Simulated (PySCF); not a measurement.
**C$_{3}$H$_{9}$AlN$_{2}$O (SMILES C[O][Al]1[NH]CC[NH]1): density, localisation and related maps**

The calculation's input:

```
{"job": {"kind": "uv", "xc": "B3LYP", "basis": "def2-SVPD", "nstates": 8, "ntriplets": 3}, "charge": 0, "multiplicity": 1}
C      3.336452     0.032522     0.938433
O      1.994062     0.016937     0.568310
Al     0.415957     0.002310     0.128758
N     -0.397066    -0.585908    -1.342195
C     -1.781546    -0.141920    -1.279575
C     -2.195986     0.109007     0.185832
N     -1.053044     0.570280     0.960245
H      3.516423     0.826426     1.667939
H      3.613172    -0.925740     1.385884
H      3.966989     0.208984     0.062867
H     -0.136191    -0.920767    -2.256168
H     -1.921765     0.788298    -1.846643
H     -2.452617    -0.896610    -1.708437
H     -3.001684     0.854114     0.198273
H     -2.600143    -0.824586     0.600722
H     -1.310611     0.895596     1.878634
```

Launched as:

```sh
OMP_NUM_THREADS=1 python probes_run.py task.json out
```

Geometry: GFN2-xTB.

Method: B3LYP/def2-SVPD, SCF density, gas phase in PySCF 2.14.0.

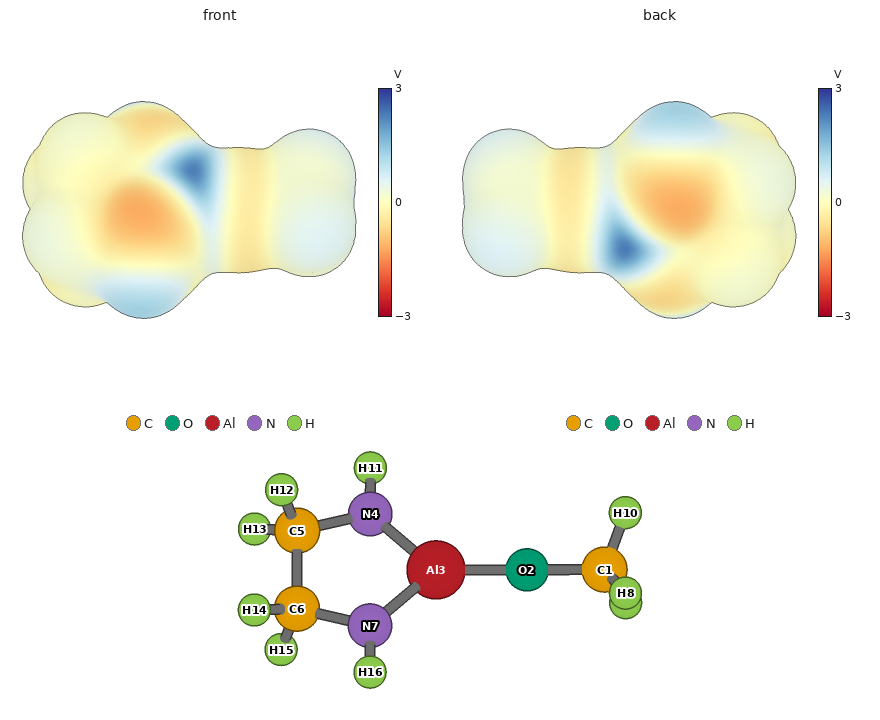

Figure 1. The electrostatic potential painted on the density surface at 0.002 e/bohr³, seen from the front and from behind; the colour scale runs from red (negative) to blue (positive). The bare structure is drawn below in the same view.

Q: Which sites attract a positive test charge, and which a negative one?

A: A positive charge is drawn to the negative regions and a negative charge to the positive ones. The most negative region (about −1.2 V) lies over N4 and N7, the most positive (about +2.1 V) over Al3.

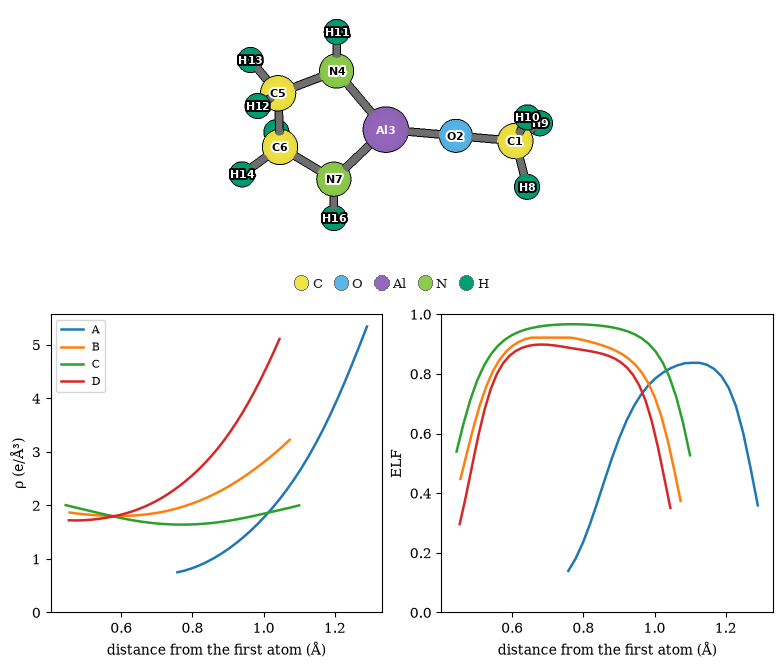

Figure 2. Total electron density and ELF along straight lines between neighbouring atoms. The curves leave out the atomic cores. The structure is drawn too.

Q: Which curve belongs to which contact (Al–O, C–C, C–N and C–O)? The first atom named is at distance zero.

A: Curve A: Al–O (1.64 Å): ρ at the midpoint is about 0.88 e/Å³; the ELF peaks at about 0.85 in the valence shell of O, 0.5 Å from its nucleus, and is about 0.30 at the midpoint. Curve B: C–N (1.46 Å): ρ at the midpoint is about 1.9 e/Å³; the ELF peaks at about 0.90 between the atoms (a covalent bond). Curve C: C–C (1.54 Å): ρ is about 1.6 e/Å³ halfway; the ELF peaks at about 0.95 between the atoms (a covalent bond). Curve D: C–O (1.39 Å): the density is about 2.1 e/Å³ at the midpoint, with its minimum of 1.7 e/Å³ about 0.5 Å from C; the ELF peaks at about 0.90 between the atoms: a polar covalent bond.

Cost: the TDDFT B3LYP/def2-SVPD run behind this (16 atoms in its input) took 74 s of wall time on one thread of Arm Neoverse N1, with a peak memory of 0.85 GiB. The host was shared, so the time is rough.
